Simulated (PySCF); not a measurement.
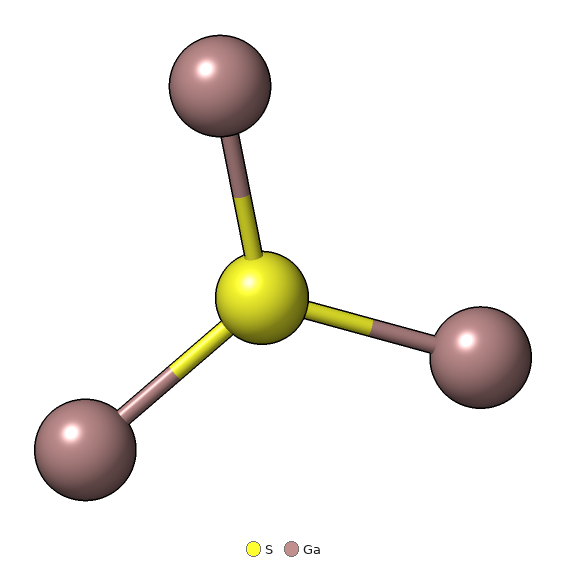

The species has charge +1 and is a spin singlet. Computed geometry: PBE0/def2-SVP optimisation. Level of theory: RKS-based PBE0, S def2-SVP, Ga def2-SVP; non-relativistic; density fitting (PySCF 2.14.0).

**What is the harmonic zero-point energy?**

5.3 kJ/mol.

**Give the HOMO–LUMO gap at this level.**

4.91 eV.

**What is the mean static polarisability?**

119.8 bohr³.

**Give the HOMO energy (Kohn–Sham orbital) at this level.**

−10.95 eV.

Cost: the PySCF run behind this (4 atoms in its input) needed 21 s of wall time on 4 threads (processor not recorded).
